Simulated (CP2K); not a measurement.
# Inner-shell spectrum of methyl acetate

Where do the core excitations of methyl acetate lie (C K edge), and which settings decide that?

Calculated with CP2K 2026.2; linear-response TDDFT with core-valence separation, all-electron GAPW.

**1. Starting point**

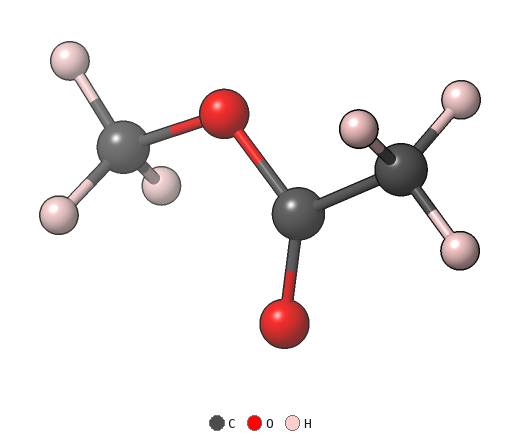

The starting structure, seen tilted (carbon dark grey, oxygen red, hydrogen pink).

Bond lengths: C1–O2 1.428 Å, O2–C3 1.361 Å, C3–C4 1.498 Å, C3–O5 1.223 Å, C1–H6 1.095 Å, C1–H7 1.094 Å, C1–H8 1.095 Å, C4–H9 1.094 Å, C4–H10 1.093 Å, C4–H11 1.093 Å. Angles: C1–O2–C3 113.9°, O2–C1–H6 110.5°, O2–C1–H7 108.0°, O2–C1–H8 110.5°, H6–C1–H7 108.4°, H6–C1–H8 110.8°, H7–C1–H8 108.4°, O2–C3–C4 110.0°, O2–C3–O5 125.6°, C4–C3–O5 124.4°, C3–C4–H9 109.4°, C3–C4–H10 109.8°, C3–C4–H11 109.8°, H9–C4–H10 108.6°.

**2. Geometry**

The start structure is a rough guess, built from the bonding pattern.

File run.inp:

```
&GLOBAL
  PROJECT mol
  RUN_TYPE GEO_OPT
  PRINT_LEVEL LOW
  PREFERRED_DIAG_LIBRARY SCALAPACK
&END GLOBAL
&MOTION
  &GEO_OPT
    OPTIMIZER BFGS
    MAX_ITER 60
    MAX_FORCE 6.0E-4
    MAX_DR 6.0E-3
    RMS_DR 3.0E-3
  &END GEO_OPT
&END MOTION
&FORCE_EVAL
  &DFT
    BASIS_SET_FILE_NAME BASIS_MOLOPT_UZH
    POTENTIAL_FILE_NAME POTENTIAL_UZH
    CHARGE 0
    &MGRID
      CUTOFF 320
      REL_CUTOFF 40
    &END MGRID
    &SCF
      EPS_SCF 1.0E-6
      MAX_SCF 60
    &END SCF
    &XC
      &XC_FUNCTIONAL PBE
      &END XC_FUNCTIONAL
    &END XC
  &END DFT
  &SUBSYS
    &CELL
      ABC 12 12 12
      PERIODIC XYZ
    &END CELL
    &TOPOLOGY
      &CENTER_COORDINATES
      &END CENTER_COORDINATES
    &END TOPOLOGY
    &COORD
      C     1.820600    0.267300    0.148300
      O     0.469100    0.160000    0.597100
      C    -0.420600   -0.120400   -0.394200
      C    -1.804900   -0.213100    0.170800
      O    -0.143800   -0.276000   -1.575100
      H     1.921300    1.083700   -0.573700
      H     2.448500    0.492400    1.014900
      H     2.156700   -0.679400   -0.286200
      H    -2.510500   -0.438600   -0.634000
      H    -2.085600    0.741500    0.622600
      H    -1.850800   -1.017400    0.909400
    &END COORD
    &KIND C
      BASIS_SET TZV2P-MOLOPT-PBE-GTH-q4
      POTENTIAL GTH-PBE-q4
    &END KIND
    &KIND O
      BASIS_SET TZV2P-MOLOPT-PBE-GTH-q6
      POTENTIAL GTH-PBE-q6
    &END KIND
    &KIND H
      BASIS_SET TZV2P-MOLOPT-PBE-GTH-q1
      POTENTIAL GTH-PBE-q1
    &END KIND
  &END SUBSYS
&END FORCE_EVAL
```

Run with:

```bash
OMP_NUM_THREADS=4 cp2k.psmp -i run.inp -o run.out
```

Numbers of over 12 decimals in the logs are rounded to 6 here.

The log of the run:

```text
 [... set-up and first SCF ...]
    14 DIIS/Diag.  0.42E-06    0.8     0.00000059       -52.6911737533 -3.52E-11
  *** SCF run converged in    14 steps ***
  Electronic density on regular grids:        -29.9999999723        0.0000000277
  Core density on regular grids:               29.9999999983       -0.0000000017
  Total charge density on r-space grids:        0.0000000260
  Total charge density g-space grids:           0.0000000260
  Overlap energy of the core charge distribution:               2.09921e-06
[...]
Total charge density on r-space grids:        0.0000000657
  Total charge density g-space grids:           0.0000000657
  Overlap energy of the core charge distribution:               2.01303e-06
  Self energy of the core charge distribution:               -131.516304
  Core Hamiltonian energy:                                     39.197964
  Hartree energy:                                              53.991081
  Exchange-correlation energy:                                -14.365857
  Total energy:                                               -52.693114
 ENERGY| Total FORCE_EVAL ( QS ) energy [hartree]            -52.693114
```

The job ended after 2.7 min (4 threads of Arm Neoverse V1, shared host; peak memory 1.1 GiB).

The optimisation converged. Bond lengths (Å): C1–O2 1.450, O2–C3 1.367, C3–C4 1.508, C3–O5 1.219, C–H 1.093 to 1.098.

**3. C K edge, PBEh(45%), aug-cc-pVDZ**

One atom of each bonding pattern is excited: C1 (bonded to O and 3 H), C3 (bonded to C and 2 O) and C4 (bonded to C and 3 H).

File run.inp:

```
&GLOBAL
  PROJECT mol
  RUN_TYPE ENERGY
  PRINT_LEVEL LOW
  PREFERRED_DIAG_LIBRARY SCALAPACK
&END GLOBAL
&FORCE_EVAL
  &DFT
    BASIS_SET_FILE_NAME EMSL_BASIS_SETS
    POTENTIAL_FILE_NAME POTENTIAL
    AUTO_BASIS RI_XAS MEDIUM
    CHARGE 0
    &MGRID
      CUTOFF 300
      REL_CUTOFF 50
      NGRIDS 5
    &END MGRID
    &QS
      METHOD GAPW
    &END QS
    &POISSON
      PERIODIC NONE
      PSOLVER WAVELET
    &END POISSON
    &SCF
      SCF_GUESS ATOMIC
      EPS_SCF 1.0E-07
      MAX_SCF 60
    &END SCF
    &XC
      &XC_FUNCTIONAL
        &HYB_GGA_XC_PBEH
          _BETA 0.45
        &END HYB_GGA_XC_PBEH
      &END XC_FUNCTIONAL
      &HF
        FRACTION 0.45
        &MEMORY
          MAX_MEMORY 6000
        &END MEMORY
      &END HF
    &END XC
    &XAS_TDP
      &DONOR_STATES
        DEFINE_EXCITED BY_INDEX
        ATOM_LIST 1 3 4
        STATE_TYPES 1s 1s 1s
        N_SEARCH 5
        LOCALIZE
      &END DONOR_STATES
      TAMM_DANCOFF T
      N_EXCITED 30
      GRID C 150 200
      &KERNEL
        RI_REGION 3
        &XC_FUNCTIONAL
          &HYB_GGA_XC_PBEH
            _BETA 0.45
          &END HYB_GGA_XC_PBEH
        &END XC_FUNCTIONAL
        &EXACT_EXCHANGE
          FRACTION 0.45
        &END EXACT_EXCHANGE
      &END KERNEL
    &END XAS_TDP
    &LOCALIZE
    &END LOCALIZE
  &END DFT
  &SUBSYS
    &CELL
      ABC 13 13 13
      PERIODIC NONE
    &END CELL
    &TOPOLOGY
      &CENTER_COORDINATES
      &END CENTER_COORDINATES
    &END TOPOLOGY
    &COORD
      C     1.851201    0.258926    0.107485
      O     0.483275    0.165731    0.579841
      C    -0.437471   -0.119639   -0.389043
      C    -1.824054   -0.204293    0.196935
      O    -0.141717   -0.280179   -1.561067
      H     1.944755    1.060112   -0.636404
      H     2.448905    0.480775    0.996115
      H     2.163882   -0.689036   -0.347849
      H    -2.542105   -0.427022   -0.596948
      H    -2.086348    0.742778    0.686048
      H    -1.860323   -0.988153    0.964888
    &END COORD
    &KIND C
      BASIS_SET aug-cc-pVDZ
      POTENTIAL ALL
    &END KIND
    &KIND O
      BASIS_SET aug-cc-pVDZ
      POTENTIAL ALL
    &END KIND
    &KIND H
      BASIS_SET aug-cc-pVDZ
      POTENTIAL ALL
    &END KIND
  &END SUBSYS
&END FORCE_EVAL
```

The log of the run:

```text
[banner, memory and clock lines left out]
 [... set-up lines ...]
 [... banner ...]
 TOTAL NUMBERS AND MAXIMUM NUMBERS
  Total number of            - Atomic kinds:                                   3
                             - Atoms:                                         11
                             - Shell sets:                                    70
                             - Shells:                                        75
                             - Primitive Cartesian functions:                127
                             - Cartesian basis functions:                    179
                             - Spherical basis functions:                    169
  Maximum angular momentum of the orbital basis functions:                     2
 SCF PARAMETERS         Density guess:                                    ATOMIC
                        max_scf:                                              60
                        max_scf_history:                                       0
                        max_diis:                                              4
                        eps_scf:                                        1.00E-07
                        eps_scf_history:                                0.00E+00
                        eps_diis:                                       1.00E-01
                        eps_eigval:                                     1.00E-05
                        level_shift [a.u.]:                             0.000000
                        Mixing method:                           DIRECT_P_MIXING
                        No outer SCF
 Extrapolation method: initial_guess
 Number of electrons:                                                         40
 Number of occupied orbitals:                                                 20
 Number of molecular orbitals:                                                20
 Number of orbital functions:                                                169
 Number of independent orbital functions:                                    169
 SCF WAVEFUNCTION OPTIMIZATION
  Step     Update method      Time    Convergence         Total energy    Change
     1 P_Mix/Diag. 0.40E+00    7.2     0.54033865      -269.1815939826 -2.69E+02
     2 P_Mix/Diag. 0.40E+00    1.9     0.32258766      -268.5906156703  5.91E-01
     3 P_Mix/Diag. 0.40E+00    1.9     0.19397195      -268.3432940114  2.47E-01
     4 P_Mix/Diag. 0.40E+00    1.9     0.11682010      -268.2361249142  1.07E-01
     5 P_Mix/Diag. 0.40E+00    1.9     0.07171675      -268.1871599336  4.90E-02
     6 DIIS/Diag.  0.49E-02    1.9     0.05101055      -268.1634722759  2.37E-02
     7 DIIS/Diag.  0.14E-02    1.9     0.00047492      -268.1364297725  2.70E-02
     8 DIIS/Diag.  0.12E-02    1.9     0.00165377      -268.1364322165 -2.44E-06
     9 DIIS/Diag.  0.12E-02    1.9     0.00039037      -268.1364346318 -2.42E-06
    10 DIIS/Diag.  0.33E-03    1.9     0.00013336      -268.1364350297 -3.98E-07
    11 DIIS/Diag.  0.57E-04    1.9     0.00002921      -268.1364350828 -5.31E-08
    12 DIIS/Diag.  0.25E-04    1.9     0.00001193      -268.1364350857 -2.92E-09
    13 DIIS/Diag.  0.13E-04    1.9     0.00000491      -268.1364350860 -3.00E-10
    14 DIIS/Diag.  0.40E-05    1.9     0.00000228      -268.1364350861 -6.73E-11
    15 DIIS/Diag.  0.30E-05    1.9     0.00000113      -268.1364350861 -7.28E-12
    16 DIIS/Diag.  0.67E-06    1.9     0.00000024      -268.1364350861 -3.30E-12
    17 DIIS/Diag.  0.19E-06    1.9     0.00000009      -268.1364350861 -9.09E-13
  *** SCF run converged in    17 steps ***
  Electronic density on regular grids:        -30.6852616455        9.3147383545
  Core density on regular grids:               40.0000000000       -0.0000000000
  Hard and soft densities (Lebedev):         -189.7666018750     -180.4518630289
  Total Rho_soft + Rho1_hard - Rho1_soft      -40.0000004916
  Total charge density (r-space):              -0.0000004916
  Total Rho_soft + Rho0_soft (g-space):        -0.0000005708
  Overlap energy of the core charge distribution:               6.11534e-06
  Self energy of the core charge distribution:               -241.621324
  Core Hamiltonian energy:                                    -32.090458
  Hartree energy:                                              81.243248
  Exchange-correlation energy:                                 -8.732971
  Hartree-Fock Exchange energy:                               -15.340362
  GAPW| Exc from hard and soft atomic rho1:                   -11.297323
  GAPW| local Eh = 1 center integrals:                        -40.297251
  Total energy:                                              -268.136435
  !===========================================================================!
  !                              XAS TDP                                      !
  !    Starting TDDFPT driven X-rays absorption spectroscopy calculations     !
  !===========================================================================!
  # Create and initialize the XAS_TDP environment
 LOCALIZE| The spread relative to a set of orbitals is computed
 LOCALIZE| Orbitals to be localized: Those with index between          1 and        5
 LOCALIZE| Spread defined by the Berry phase operator
 LOCALIZE| Optimal unitary transformation generated by Jacobi algorithm
  XAS_TDP| Reference calculation: Restricted Closed-Shell Kohn-Sham
  XAS_TDP| Tamm-Dancoff Approximation (TDA): On
  XAS_TDP| Transition Dipole Representation: VELOCITY
  XAS_TDP| EPS_PGF_XAS: 1.0E-05 (= EPS_PGF_ORB)
  XAS_TDP| EPS_FILTER: 1.0E-10
  XAS_TDP| Radial Grid(s) Info: Kind,  na,  nr
                                   C, 150, 200
  XAS_TDP| RI Region's Radius:  3.00 Ang
  XAS_TDP| XC Kernel Functional(s) used for the kernel:
 [... set-up lines ...]
  XAS_TDP| Exact Exchange Kernel: Yes
  EXACT_EXCHANGE| Scale: 0.450
  EXACT_EXCHANGE| Potential : Coulomb
  EXACT_EXCHANGE| EPS_SCREENING: 1.0E-08
  XAS_TDP| Overlap matrix occupation:  1.00
  # Localizing core orbitals for better identification
    Spread Functional     sum_in -w_i ln(|z_in|^2)    sum_in w_i(1-|z_in|^2)
                          sum_in w_i(1-|z_in|^2)/n
    Initial Spread (Berry) :                 0.4022182485        0.4018393307
                                             0.0803678661
    Localization by iterative Jacobi rotation
    Localization  for spin   1 converged in      2 iterations
    Spread Functional     sum_in -w_i ln(|z_in|^2)    sum_in w_i(1-|z_in|^2)
                          sum_in w_i(1-|z_in|^2)/n
    Total Spread (Berry) :                   0.4021859339        0.4018070850
                                             0.0803614170
  # Diagonalize localized MOs wrt the KS matrix in the subspace of each excited
    atom for better donor state identification.
  # Assign the relevant subset of the    5  lowest energy MOs to excited atoms
                    Associated    Associated        Distance to   MO spread (Ang^2)
  Spin  MO index    atom index     atom kind    MO center (Ang)   -w_i ln(|z_ij|^2)
     1         3             3             C          1.110E-04           2.754E-02
     1         4             1             C          1.023E-04           2.755E-02
     1         5             4             C          1.479E-05           2.757E-02
  # Integrating the xc kernel on the atomic grids ...
      Excited atom, natoms in RI_REGION:
                 1                    7
                 3                   10
                 4                    7
  # Computing the RI 3-center Coulomb integrals ...
  # Computing the RI 3-center Exchange integrals for batch    1(/   2) of 2 atoms of kind: C
  # Start of calculations for donor state of type 1s for atom   3 of kind C
    The following localized MO(s) have been associated with the donor state(s)
    based on the overlap with the components of a minimal STO basis:
                                             Spin   MO index     overlap(sum)
                                                1          3          0.99821
    The next best overlap for spin 1 is 0.00000 for MO with index    1
    Mulliken population analysis retricted to the associated MO(s) yields:
                                                  Spin  MO index     charge
                                                     1         3      0.999
    Calculations done:
    First singlet XAS excitation energy (eV):                283.533229
  # Start of calculations for donor state of type 1s for atom   4 of kind C
    The following localized MO(s) have been associated with the donor state(s)
    based on the overlap with the components of a minimal STO basis:
                                             Spin   MO index     overlap(sum)
                                                1          5          0.99177
    The next best overlap for spin 1 is 0.00000 for MO with index    1
    Mulliken population analysis retricted to the associated MO(s) yields:
                                                  Spin  MO index     charge
                                                     1         5      0.992
    Calculations done:
    First singlet XAS excitation energy (eV):                283.567281
  # Computing the RI 3-center Exchange integrals for batch    2(/   2) of 1 atoms of kind: C
  # Start of calculations for donor state of type 1s for atom   1 of kind C
    The following localized MO(s) have been associated with the donor state(s)
    based on the overlap with the components of a minimal STO basis:
                                             Spin   MO index     overlap(sum)
                                                1          4          0.99426
    The next best overlap for spin 1 is 0.00000 for MO with index    1
    Mulliken population analysis retricted to the associated MO(s) yields:
                                                  Spin  MO index     charge
                                                     1         4      0.994
    Calculations done:
    First singlet XAS excitation energy (eV):                284.922590
  !===========================================================================!
  !     End of TDDFPT driven X-rays absorption spectroscopy calculations      !
  !===========================================================================!
 ENERGY| Total FORCE_EVAL ( QS ) energy [hartree]           -268.136435
```

Elapsed: 48 s, on 4 threads; peak memory 1.9 GiB.

169 basis functions. The leading line of an atom is its first one with 35 % of the strongest within 2.5 eV of its lowest line over the strength cut. The first lines with a strength over 0.0015, states within 0.01 eV together:

| atom | energy (eV) | states | strength, one atom |
| --- | --- | --- | --- |
| C1 (bonded to O and 3 H) | 284.92 | 1 | 0.0413 |
|  | 285.77 | 1 | 0.0039 |
|  | 286.08 | 1 | 0.0243 |
|  | 286.22 | 1 | 0.0186 |
|  | 286.67 | 1 | 0.0071 |
|  | 287.41 | 1 | 0.0033 |
|  | 287.44 | 1 | 0.0050 |
| C3 (bonded to C and 2 O) | 283.53 | 1 | 0.0772 |
|  | 288.78 | 1 | 0.0015 |
|  | 289.21 | 1 | 0.0058 |
|  | 289.30 | 1 | 0.0066 |
|  | 289.95 | 1 | 0.0094 |
|  | 290.64 | 2 | 0.0034 |
|  | 290.73 | 1 | 0.0053 |
| C4 (bonded to C and 3 H) | 283.57 | 1 | 0.0020 |
|  | 284.10 | 1 | 0.0044 |
|  | 285.01 | 1 | 0.0226 |
|  | 285.12 | 1 | 0.0188 |
|  | 285.49 | 1 | 0.0016 |
|  | 285.91 | 1 | 0.0024 |
|  | 286.07 | 1 | 0.0043 |

On this uncorrected scale the thresholds (GW2X ionisation energy less its shift, from the run below) lie at C1 287.4, C3 289.7 and C4 286.3 eV; lines above them are discretised continuum.

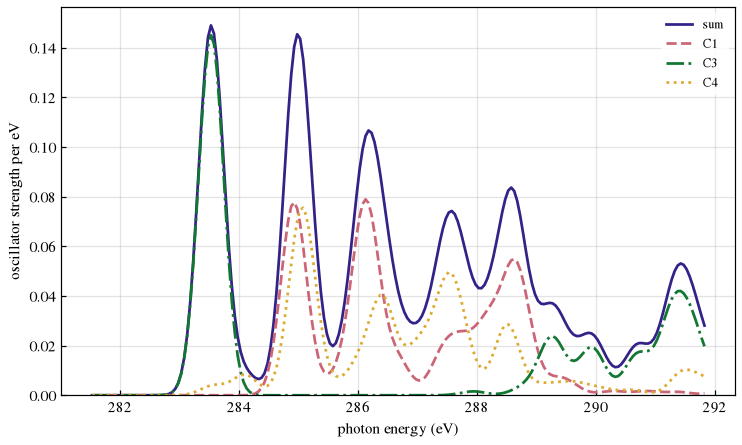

The C K spectrum of all atoms, Gaussian full width 0.5 eV.

[end of part 1 of 3]

[Banner, clock and machine lines of the logs are left out without a mark of their own.]

[Logs are printed without paths, hosts, clocks, repeated set-up lines and the standing remarks that a program may print on its own settings, such as how far it seeks lower states.]

[Hosts, paths, dates, database ids (printed as entryN), source tags and the programs' standing remarks are cut or masked in the printed files.]
